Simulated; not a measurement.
## Pt wire along [100], 7 atoms a period: bands by functional and under strain

Wanted: the relaxed geometry and the bands of the Pt wire along [100], 7 atoms a period.

Main program and level: unnamed code; DFT PBE, plane waves, PAW; relaxation of a wire's period, in the first sound run; inputs show where later runs differ.

### Step 1. The starting structure

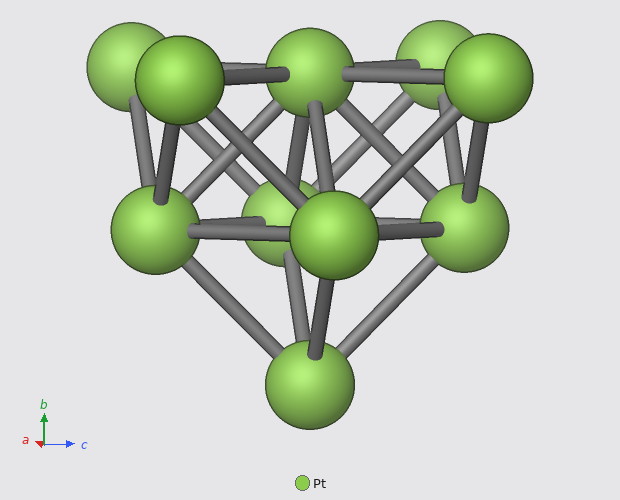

Start, viewed from the side, with the c axis across the page; platinum green. Some periodic images of atoms are drawn too.

The cell holds 7 atoms: 7 Pt. Cell: a = 10.770 Å, b = 10.770 Å, c = 3.970 Å, α = 90.0°, β = 90.0°, γ = 90.0°. Vacuum lies along a and b. The structure's axis is c.

### Step 2. Relaxing the period

Band widths follow the bond lengths, so the wire is relaxed first. The atoms and the third cell vector are free; the box across stays fixed as vacuum. Moments are seeded so that a magnetic state can form if it lies lower. A Fermi-Dirac smearing is set since the result may be a metal. The pressure printed is a third of the stress's trace over the whole box, vacuum included; only the stress along the axis is relaxed.

input.yaml

```yaml
crystal:
  lattice:
    - [10.77, 0.0, 0.0]
    - [0.0, 10.77, 0.0]
    - [0.0, 0.0, 3.97]
  atoms:
    - { symbol: Pt, position: [0.315691736, 0.684308264, 0.0], spin: 0.48 }
    - { symbol: Pt, position: [0.5, 0.5, 0.0], spin: 0.48 }
    - { symbol: Pt, position: [0.684308264, 0.684308264, 0.0], spin: 0.48 }
    - { symbol: Pt, position: [0.315691736, 0.5, 0.5], spin: 0.48 }
    - { symbol: Pt, position: [0.5, 0.315691736, 0.5], spin: 0.48 }
    - { symbol: Pt, position: [0.5, 0.684308264, 0.5], spin: 0.48 }
    - { symbol: Pt, position: [0.684308264, 0.5, 0.5], spin: 0.48 }
magnetization:
  spin_polarized: true
kpoints:
  mp_grid: { grid: [1, 1, 21] }
scf:
  occupations: { method: fermi_dirac, width: 0.05 }
hamiltonian:
  xc: pbe
relax:
  cell: { fix: [a, b, alpha, beta, gamma] }
  max_steps: 60
```

Started as:

```sh
> dft run input.yaml --threads 8 --pin off --max-ram 16384MiB --backend cpu --events-out ev --progress --plain --runs-dir out
```

Numbers of over 12 decimals in the logs are rounded to 6 here.

The log of the run:

```text
Engine: dft, aarch64-unknown-linux-gnu
Pseudopotentials: kind: paw
Pseudopotential: Pt, paw, valence charge 18, recommended cutoff 420 eV (normal), Pt.paw
Functional definition: PBE
  parameter kappa = 0.804
  parameter beta = 0.066725
  exchange = pbe_x(kappa = kappa, mu = beta*pi^2/3)
  correlation = pbe_c(beta = beta)
Crystal: 7 atoms, lattice volume = 460.492 Å³
Basis set: ecut = 420 eV, 9017 PW (Γ), exchange–correlation on 144×144×54 points (8 copies of the dense FFT grid, shifted against one another)
Bands: 78, of which v1, the nominal top of the filled ones, is band 63 counted from 1 (62 counted from 0)
Symmetry: 4 space group operations
Space group: Pmm2 (ITA 25), of the structure as read, at distance tolerance 7.7e-5 Å
Magnetic group: BNS 25.57 (UNI 155), of the structure as read, at distance tolerance 7.7e-5 Å
k-points: 11 of 21
Non-local potential: Pt, projectors of the file, l = 0: 3, l = 1: 2, l = 2: 2, l = 3: 1
PAW form: soft (Blöchl's): semilocal exchange-correlation on the pseudo side does not see the compensation charge
PAW one-centre angular grid: Pt, 590 points (default); XC on 64 Gauss nodes
Initial density: superposition of atomic densities (neutral atoms: chi_scale 0, normalization atom)
Starting moments: Σ|m| = 3.36 μB on 7 of 7 sites
Initial wavefunctions: pseudopotential atomic-orbital guess
Functional: x = pbe(κ = 0.804, μ = 0.219515), c = pbe(β = 0.066725)
SCF iter   1: F=—  HF=-87650.645164 eV  |F-HF|=—  |Δ(HF+E_count)|=         —  Δρ=1.64e-2 (↑1.39e-2 ↓1.64e-2)  dr2=5.27e0  dr2_m=4.48e-2  M=3.065 μB ∫|m|=3.071 μB  β_m=0.30  ethr=3.10e-3  ⟨swp⟩=6.2  Hψ=6302  notcnv=0  defer=29
Mixer restart at iter 1: flushing history
preconditioner: auto → LDOS  [metal: Δε(μ)=0.009 eV  Ē_g=5.668 eV  σ=0.050 eV  W_gap=0.05  n_scr=86 (ndim 8)  ℏωp=14.5 eV  f_vac=0.604  D(μ)=20.43/eV (n_scr^D=166)]
spin=Collinear: LDOS preconditioning applied to the charge; magnetization (m = ρ↑ − ρ↓) channel mixes plain (no charge-response kernel on spin).
SCF iter   2: F=—  HF=-87649.710894 eV  |F-HF|=—  |Δ(HF+E_count)|=   9.34e-1  Δρ=9.45e-3 (↑7.53e-3 ↓9.45e-3)  dr2=1.11e0  dr2_m=2.61e-2  M=3.058 μB ∫|m|=3.078 μB  β_m=0.41  ethr=3.10e-3  ⟨swp⟩=2.0  Hψ=2946  notcnv=0  defer=111
SCF iter   3: F=—  HF=-87649.820759 eV  |F-HF|=—  |Δ(HF+E_count)|=   1.10e-1  Δρ=3.77e-3 (↑3.08e-3 ↓3.77e-3)  dr2=9.10e-2  dr2_m=9.06e-3  M=3.052 μB ∫|m|=3.106 μB  β_m=0.56  ethr=8.81e-4  ⟨swp⟩=2.0  Hψ=2697  notcnv=0  defer=111
SCF iter   4: F=—  HF=-87649.910525 eV  |F-HF|=—  |Δ(HF+E_count)|=         —  Δρ=2.07e-3 (↑1.60e-3 ↓2.07e-3)  dr2=1.76e-2  dr2_m=1.15e-2  M=3.125 μB ∫|m|=3.214 μB  β_m=0.56  ethr=7.22e-5  ⟨swp⟩=2.3  Hψ=2931  notcnv=0  defer=116
SCF iter   5: F=—  HF=-87649.916267 eV  |F-HF|=—  |Δ(HF+E_count)|=   5.74e-3  Δρ=1.05e-3 (↑9.40e-4 ↓1.05e-3)  dr2=3.77e-3  dr2_m=3.73e-3  M=3.164 μB ∫|m|=3.267 μB  β_m=0.78  ethr=1.40e-5  ⟨swp⟩=1.9  Hψ=2379  notcnv=0  defer=116
SCF iter   6: F=—  HF=-87649.917972 eV  |F-HF|=—  |Δ(HF+E_count)|=   1.71e-3  Δρ=2.22e-4 (↑2.22e-4 ↓1.99e-4)  dr2=2.88e-4  dr2_m=1.34e-4  M=3.218 μB ∫|m|=3.337 μB  β_m=0.83  ethr=2.99e-6  ⟨swp⟩=2.0  Hψ=2642  notcnv=0  defer=116
SCF iter   7: F=—  HF=-87649.918033 eV  |F-HF|=—  |Δ(HF+E_count)|=   6.05e-5  Δρ=8.18e-5 (↑8.18e-5 ↓7.50e-5)  dr2=1.35e-4  dr2_m=1.07e-5  M=3.230 μB ∫|m|=3.351 μB  β_m=0.72  ethr=2.28e-7  ⟨swp⟩=2.0  Hψ=2934  notcnv=0  defer=116
SCF iter   8: F=—  HF=-87649.918012 eV  |F-HF|=—  |Δ(HF+E_count)|=   2.13e-5  Δρ=3.34e-5 (↑2.26e-5 ↓3.34e-5)  dr2=9.73e-6  dr2_m=2.08e-6  M=3.234 μB ∫|m|=3.356 μB  β_m=0.71  ethr=1.07e-7  ⟨swp⟩=2.0  Hψ=2502  notcnv=0  defer=116
SCF iter   9: F=—  HF=-87649.918012 eV  |F-HF|=—  |Δ(HF+E_count)|=   8.45e-7  Δρ=1.37e-5 (↑9.29e-6 ↓1.37e-5)  dr2=4.81e-7  dr2_m=4.22e-7  M=3.236 μB ∫|m|=3.358 μB  β_m=0.83  ethr=7.72e-9  ⟨swp⟩=2.2  Hψ=2781  notcnv=0  defer=116
SCF iter  10: F=—  HF=-87649.918013 eV  |F-HF|=—  |Δ(HF+E_count)|=   8.56e-7  Δρ=4.79e-6 (↑3.30e-6 ↓4.79e-6)  dr2=1.97e-7  dr2_m=3.97e-8  M=3.237 μB ∫|m|=3.359 μB  β_m=0.82  ethr=3.82e-10  ⟨swp⟩=3.1  Hψ=3827  notcnv=0  defer=116
SCF iter  11: F=—  HF=-87649.918013 eV  |F-HF|=—  |Δ(HF+E_count)|=   3.74e-8  Δρ=2.63e-6 (↑1.61e-6 ↓2.63e-6)  dr2=7.51e-8  dr2_m=1.16e-8  M=3.237 μB ∫|m|=3.360 μB  β_m=0.77  ethr=1.56e-10  ⟨swp⟩=2.0  Hψ=2900  notcnv=0  defer=116
SCF iter  12: F=—  HF=-87649.918013 eV  |F-HF|=—  |Δ(HF+E_count)|=   6.14e-9  Δρ=1.22e-6 (↑7.46e-7 ↓1.22e-6)  dr2=1.76e-8  dr2_m=2.07e-9  M=3.237 μB ∫|m|=3.360 μB  β_m=0.71  ethr=5.96e-11  ⟨swp⟩=2.2  Hψ=5950  notcnv=0
SCF iter  13: F=-87649.918013 eV  HF=-87649.918013 eV  |F-HF|=5.82e-10  |Δ(HF+E_count)|=   1.05e-9  Δρ=4.06e-7 (↑3.60e-7 ↓4.06e-7)  dr2=1.50e-9  dr2_m=3.34e-10  M=3.237 μB ∫|m|=3.360 μB  ethr=1.39e-11  ⟨swp⟩=3.0  Hψ=3969  notcnv=0
SCF 1 converged in 13 iterations: F = -87649.918013 eV  dr2 = 1.50e-9
  greatest PAW one-centre occupation: 1.000 electrons in one spin orbital (limit 2), on the Pt atom at site 1 (counted from 0), in its partial waves of l = 0
relax step   1: F+E_penalty+E_count = -87649.91801337 eV  Δ(F+E_penalty+E_count) = +0.000e0 eV  max|allowed force component| = 1.998e0 eV/Å  Δτ_max = 0.0000 Å  P = -4.217 GPa  Ω = 460.492 Å³  fix = [a, b, alpha, beta, gamma]  reactions: a -3.602, b -3.332 GPa  (13 SCF iters, dr2 threshold 1.00e-7 eV, accepted)
Crystal: 7 atoms, lattice volume = 444.688 Å³
Basis set: ecut = 420 eV, 8705 PW (Γ), exchange–correlation on 144×144×54 points (8 copies of the dense FFT grid, shifted against one another)
Initial density: handed on by an earlier stage of this run
Starting moments: Σ|m| = 3.36 μB on 7 of 7 sites; this step starts from the density that it was given
Initial wavefunctions: those handed on with the density
iter 1 solved again at ethr=4.20e-4 eV; its pass at ethr=3.10e-3 eV (dr2=5.29e-1 eV) is discarded
SCF iter   1: F=—  HF=-87650.849505 eV  |F-HF|=—  |Δ(HF+E_count)|=         —  Δρ=8.51e-3 (↑8.51e-3 ↓8.11e-3)  dr2=5.26e-1  dr2_m=9.73e-2  M=2.418 μB ∫|m|=2.522 μB  β_m=0.30  ethr=4.20e-4  ⟨swp⟩=3.3  Hψ=8155  notcnv=0
preconditioner: auto → LDOS  [metal: Δε(μ)=0.012 eV  Ē_g=6.198 eV  σ=0.050 eV  W_gap=0.06  n_scr=86 (ndim 8)  ℏωp=14.7 eV  f_vac=0.630  D(μ)=16.49/eV (n_scr^D=134)]
spin=Collinear: LDOS preconditioning applied to the charge; magnetization (m = ρ↑ − ρ↓) channel mixes plain (no charge-response kernel on spin).
SCF iter   2: F=—  HF=-87650.787499 eV  |F-HF|=—  |Δ(HF+E_count)|=   6.20e-2  Δρ=5.71e-3 (↑5.60e-3 ↓5.71e-3)  dr2=1.94e-1  dr2_m=5.02e-2  M=2.413 μB ∫|m|=2.513 μB  β_m=0.55  ethr=4.17e-4  ⟨swp⟩=2.0  Hψ=1996  notcnv=0
[...]
relax step  14: F+E_penalty+E_count = -87653.72933033 eV  Δ(F+E_penalty+E_count) = -4.997e-3 eV  max|allowed force component| = 6.252e-2 eV/Å  Δτ_max = 0.0294 Å  P = +0.077 GPa  Ω = 305.530 Å³  energy of the carried Pulay correction = +1.777e-2 eV  fix = [a, b, alpha, beta, gamma]  reactions: a +0.111, b +0.107 GPa  (9 SCF iters, dr2 threshold 7.00e-7 eV, accepted)
relax step  15: F+E_penalty+E_count = -87653.72967553 eV  Δ(F+E_penalty+E_count) = -3.452e-4 eV  max|allowed force component| = 5.970e-3 eV/Å  Δτ_max = 0.0055 Å  P = +0.049 GPa  Ω = 305.484 Å³  energy of the carried Pulay correction = +1.778e-2 eV  fix = [a, b, alpha, beta, gamma]  reactions: a +0.100, b +0.038 GPa  (8 SCF iters, dr2 threshold 2.44e-7 eV, accepted)
Basis set: ecut = 420 eV, 6005 PW (Γ), exchange–correlation on 144×144×36 points (8 copies of the dense FFT grid, shifted against one another)
Initial wavefunctions: pseudopotential atomic-orbital guess (no wavefunctions were taken with the density)
iter 1 solved again at ethr=1.22e-6 eV; its pass at ethr=3.10e-3 eV (dr2=1.54e-3 eV) is discarded
SCF iter   1: F=—  HF=-87653.718375 eV  |F-HF|=—  |Δ(HF+E_count)|=         —  Δρ=1.95e-4 (↑1.95e-4 ↓1.95e-4)  dr2=1.05e-4  dr2_m=3.09e-10  M=0.000 μB ∫|m|=0.000 μB  β_m=0.65  ethr=1.22e-6  ⟨swp⟩=4.1  Hψ=12190  notcnv=0
preconditioner: auto → LDOS  [metal: Δε(μ)=0.065 eV  Ē_g=6.971 eV  σ=0.050 eV  W_gap=0.31  n_scr=24 (ndim 8)  ℏωp=17.8 eV  f_vac=0.527  D(μ)=10.72/eV (n_scr^D=70)]
spin=Collinear: LDOS preconditioning applied to the charge; magnetization (m = ρ↑ − ρ↓) channel mixes plain (no charge-response kernel on spin).
SCF iter   2: F=—  HF=-87653.718970 eV  |F-HF|=—  |Δ(HF+E_count)|=   5.95e-4  Δρ=6.53e-5 (↑6.53e-5 ↓6.53e-5)  dr2=9.18e-6  dr2_m=1.84e-10  M=0.000 μB ∫|m|=0.000 μB  β_m=0.53  ethr=8.34e-8  ⟨swp⟩=2.0  Hψ=3074  notcnv=0
SCF iter   3: F=—  HF=-87653.718983 eV  |F-HF|=—  |Δ(HF+E_count)|=   1.32e-5  Δρ=2.62e-5 (↑2.62e-5 ↓2.62e-5)  dr2=1.39e-6  dr2_m=9.65e-11  M=0.000 μB ∫|m|=0.000 μB  β_m=0.60  ethr=7.29e-9  ⟨swp⟩=2.0  Hψ=2482  notcnv=0
SCF iter   4: F=—  HF=-87653.718986 eV  |F-HF|=—  |Δ(HF+E_count)|=   3.05e-6  Δρ=3.84e-6 (↑3.83e-6 ↓3.84e-6)  dr2=1.56e-7  dr2_m=3.63e-11  M=0.000 μB ∫|m|=0.000 μB  β_m=0.64  ethr=1.10e-9  ⟨swp⟩=2.1  Hψ=2758  notcnv=0
SCF iter   5: F=—  HF=-87653.718986 eV  |F-HF|=—  |Δ(HF+E_count)|=   5.91e-8  Δρ=1.72e-6 (↑1.69e-6 ↓1.72e-6)  dr2=3.24e-8  dr2_m=1.77e-11  M=0.000 μB ∫|m|=0.000 μB  β_m=0.66  ethr=1.24e-10  ⟨swp⟩=2.0  Hψ=2518  notcnv=0
SCF iter   6: F=—  HF=-87653.718986 eV  |F-HF|=—  |Δ(HF+E_count)|=   1.63e-8  Δρ=7.98e-7 (↑7.73e-7 ↓7.98e-7)  dr2=6.66e-9  dr2_m=7.31e-12  M=0.000 μB ∫|m|=0.000 μB  β_m=0.68  ethr=2.57e-11  ⟨swp⟩=2.0  Hψ=2504  notcnv=0
SCF iter   7: F=—  HF=-87653.718986 eV  |F-HF|=—  |Δ(HF+E_count)|=  9.17e-10  Δρ=2.42e-7 (↑2.29e-7 ↓2.42e-7)  dr2=1.21e-9  dr2_m=2.55e-12  M=0.000 μB ∫|m|=0.000 μB  β_m=0.62  ethr=5.28e-12  ⟨swp⟩=2.3  Hψ=2524  notcnv=0
SCF iter   8: F=—  HF=-87653.718986 eV  |F-HF|=—  |Δ(HF+E_count)|=  1.16e-10  Δρ=6.72e-8 (↑5.85e-8 ↓6.72e-8)  dr2=5.05e-11  dr2_m=1.10e-12  M=0.000 μB ∫|m|=0.000 μB  β_m=0.68  ethr=1.00e-12  ⟨swp⟩=2.0  Hψ=2524  notcnv=0
SCF iter   9: F=-87653.718986 eV  HF=-87653.718986 eV  |F-HF|=4.37e-11  |Δ(HF+E_count)|=  5.82e-11  Δρ=2.94e-8 (↑2.52e-8 ↓2.94e-8)  dr2=1.68e-11  dr2_m=2.15e-13  M=0.000 μB ∫|m|=0.000 μB  ethr=1.00e-12  ⟨swp⟩=3.0  Hψ=5692  notcnv=0
the starting moments were not kept: the SCF closed with an absolute magnetisation of 2.5e-6 μB, where they sum to 3.36 μB in size (7 sites). That is at most 0.1 of that sum. Measured as dr2_m measures the in/out step, that magnetisation stands 7.3e-13 eV from none, at or under the dr2_threshold of 7.0e-11 eV: it is no larger than a step whose dr2_m would equal this threshold.
SCF 16 converged in 9 iterations: F = -87653.718986 eV  dr2 = 1.68e-11
relax step  16: F+E_penalty+E_count = -87653.71898606 eV  Δ(F+E_penalty+E_count) = +1.069e-2 eV  max|allowed force component| = 6.795e-3 eV/Å  Δτ_max = 0.0000 Å  P = +0.049 GPa  Ω = 305.484 Å³  fix = [a, b, alpha, beta, gamma]  reactions: a +0.099, b +0.039 GPa  stress off target by 8.03e-3 GPa on what of the cell is left free  SCF on the basis re-selected at this cell (its energy is not comparable with the rows above)  (9 SCF iters)
basis re-selected at this cell: Δ(F+E_penalty+E_count) = +1.069e-2 eV, ΔP = -0.000 GPa vs the last step (what re-selecting the basis moved, of the pressure what is left beyond the Pulay correction that the steps carried, after the strain that the cell walked since its last selection, with what the two solves' SCF thresholds leave and, on support functions, any second-order correction that the steps lacked; it is no measure of the basis error at this ecutwfc). The dense FFT grid was sized anew with the basis: this SCF ran on 72×72×18 points, the steps before it on 72×72×27, so part of this shift can come from that change (see relax.cell in the input reference). [rest of the remark cut]
SCF converged after 9 iterations
Magnetization: 0.0000 μB (63.0000 up, 63.0000 down)
Absolute magnetization: 0.0000 μB (∫|ρ↑−ρ↓|, with the PAW one-centre terms)
Spin contamination: 0.0000 ħ² per cell (⟨S²⟩ above its minimum at these occupations)
Per-site moments (μB) at R_I (Å): [(4.1365537269517145e-8, 1.086377), (3.0417791406745026e-7, 1.086377), (4.1365537249564344e-8, 1.086377), (-1.0256869762920024e-7, 1.086377), (5.33608430889481e-7, 1.086377), (5.657176546532728e-7, 1.086377), (-1.0256869760513116e-7, 1.086377)]
Free energy (F): -87653.718986 eV
Harris-Foulkes:  -87653.718986 eV  (|F-HF|=4.37e-11)
Internal energy: -87653.626340 eV  (E = F + TS)
E sigma→0 (E₀):  -87653.672663 eV
Entropy (-TS):   -0.092646 eV (-13.235 meV/atom)
Fermi energy:    4.423996 eV
--- Per-component energies (eV) ---
  E_band       = -3203.591024
  E_kinetic    = 4459.743901
  E_local      = -53993.110814  (includes V_loc(G=0)·N_el)
  E_nonlocal   = 1405.504555
  E_hartree    = 24528.230715
  E_xc         = -1823.535146
  E_vxc        = -2106.991172  (∫ρ·V_xc dr)
  E_paw        = -66181.147071  (= ΣΔE_a)
  E_vpaw       = -2025.199908  (= ΣTr[D̂ρ^β])
  E_aug_tail   = 0.001354  (compensation charges beyond the density's cutoff)
  E_ewald      = 3950.686167
  E_smearing   = -0.092646  (= −TS)
  E_closure    = -0.000000  (closes the sum)
  Σ components = -87653.718986   (vs F -87653.718986, Δ=0.00e0)
--- Forces (eV/Å), atoms counted from 1 ---
  atom   1  Pt    -0.00368745     0.00332386     0.00000000
  atom   2  Pt     0.00000000    -0.00062739     0.00000000
  atom   3  Pt     0.00368745     0.00332386     0.00000000
  atom   4  Pt    -0.00679472    -0.00416299     0.00000000
  atom   5  Pt     0.00000000     0.00105236     0.00000000
  atom   6  Pt     0.00000000     0.00126177     0.00000000
  atom   7  Pt     0.00679472    -0.00416299     0.00000000
  max |Σ_I F_I| component: 8.48e-6 eV/Å
--- Stress (GPa, compression-positive) ---
        0.099404       0.000000       0.000000
        0.000000       0.038768       0.000000
        0.000000       0.000000       0.008033
  P = ⅓ Tr σ = 0.0487 GPa (0.487 kbar)
--- Relaxed structure (15 steps of the walk, 14 accepted, 1 SCFs on fresh bases) ---
  F+E_penalty+E_count = -87653.71898606 eV   max|allowed force component| = 6.795e-3 eV/Å   (the final SCF, on the basis selected at the relaxed cell)
  cell:  # Å, volume = 305.4836 Å³
    - [10.77, 0.0, 0.0]
    - [0.0, 10.77, 0.0]
    - [0.0, 0.0, 2.633640]
  atoms:
    - { symbol: Pt, position: [0.286930, 0.687248, 0.0] }
    - { symbol: Pt, position: [0.5, 0.517772, 0.0] }
    - { symbol: Pt, position: [0.713070, 0.687248, 0.0] }
    - { symbol: Pt, position: [0.287451, 0.464707, 0.5] }
    - { symbol: Pt, position: [0.5, 0.302710, 0.5] }
    - { symbol: Pt, position: [0.5, 0.744225, 0.5] }
    - { symbol: Pt, position: [0.712549, 0.464707, 0.5] }
```

The job ended after 4.2 min (8 threads of Arm Neoverse V1, shared host; peak memory 1.8 GiB; 33 min of CPU time).

The steps of the relaxation:

| step | energy less that of the first step (eV) | largest force component (eV/Å) | pressure (GPa) | volume (Å³) |
| --- | --- | --- | --- | --- |
| 1 | 0.0000 | 1.9980 | -4.22 | 460.49 |
| 2 | -0.8689 | 1.1645 | 1.95 | 444.69 |
| 3 | -1.1430 | 0.4778 | -0.53 | 439.96 |
| 4 | -1.3006 | 0.1836 | -0.43 | 424.53 |
| 5 | -1.4801 | 0.3623 | -0.10 | 402.06 |
| 6 | -1.6897 | 0.4086 | -0.07 | 379.60 |
| 7 | -2.0683 | 0.5989 | -0.01 | 357.12 |
| 8 | -2.7673 | 0.7920 | 0.08 | 334.56 |
| 9 | -3.5340 | 0.8735 | 0.90 | 312.80 |
| 10 | -3.7112 | 0.2444 | 1.07 | 298.54 |
| 11 | -3.5503 | 0.9285 | -2.44 | 313.49 |
| 12 | -3.7876 | 0.1427 | 0.17 | 303.48 |
| 13 | -3.8063 | 0.1623 | 0.06 | 304.23 |
| 14 | -3.8113 | 0.0625 | 0.08 | 305.53 |
| 15 | -3.8117 | 0.0060 | 0.05 | 305.48 |
| 16* | -3.8010 | 0.0068 | 0.05 | 305.48 |

Relaxation steps marked * repeat the geometry before them on a plane-wave basis chosen anew for their cell, so energy and pressure can jump there. Relaxation step 11 was tried and not accepted.

Forces are held to the 4 operations that the run works with; a distortion that breaks them can't arise in this run.

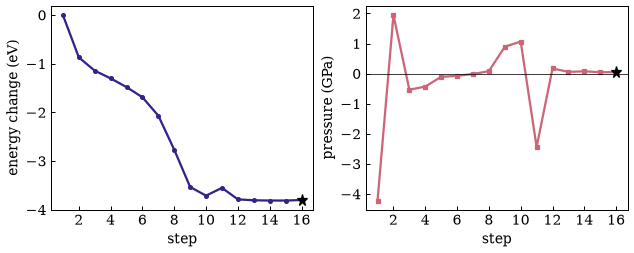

Energy and pressure along the relaxation. Stars mark steps on a basis chosen anew.

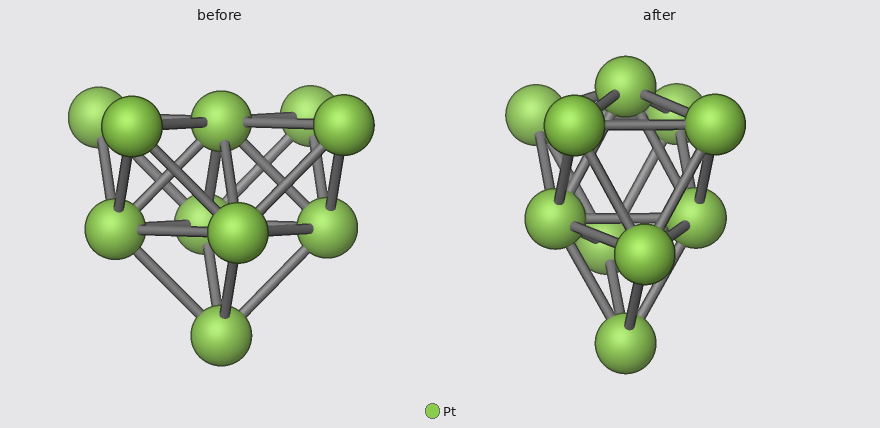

Before and after, at one scale.

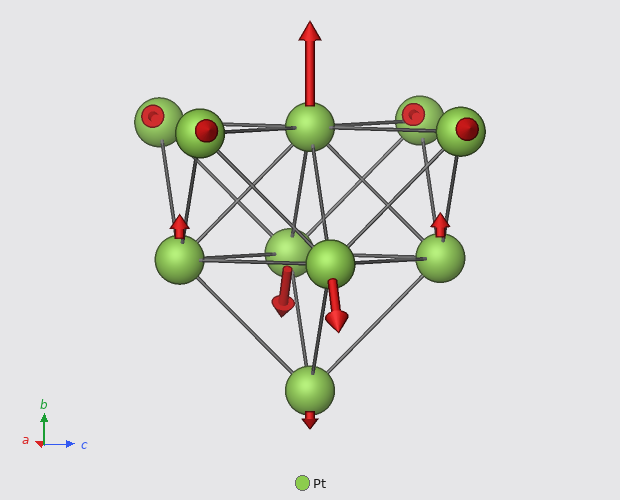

Displacements in the relaxation, exaggerated, measured against the changing cell; the longest in the cell stands for 0.65 Å. Some periodic images of atoms are drawn too.

| cell as run | before | after | change |
| --- | --- | --- | --- |
| c (Å) | 3.970 | 2.634 | -33.7 % |

The atoms that moved most (Å, along periodic axes as changes of fractional coordinates times the final cell, across vacuum about the mean position):

| atom | dx | dy | dz | length |
| --- | --- | --- | --- | --- |
| Pt6 | 0.000 | 0.645 | 0.000 | 0.645 |
| Pt4 | -0.304 | -0.380 | 0.000 | 0.487 |
| Pt7 | 0.304 | -0.380 | 0.000 | 0.487 |
| Pt3 | 0.310 | 0.032 | 0.000 | 0.311 |
| Pt1 | -0.310 | 0.032 | 0.000 | 0.311 |
| Pt2 | 0.000 | 0.191 | 0.000 | 0.191 |
| Pt5 | 0.000 | -0.140 | 0.000 | 0.140 |

This step gave:

```
energy at zero smearing    : -87653.6727 eV
cell length along the wire : 2.634 Å
```

The cell's length comes to 2.634 Å with no moment. That is -34 % against the start, more than a small adjustment. 9 contacts a cell pass between under 1.1 and over 1.27 times the sum of covalent radii, so the wire has rearranged from the shape that names it.

(Part 1 of 3 ends here.)

[Logs are printed without paths, hosts, clocks, repeated set-up lines and the standing remarks that a program may print on its own settings, such as how far it seeks lower states.]

[Hosts, paths, dates, database ids (printed as entryN), source tags and the programs' standing remarks are cut or masked in the printed files.]
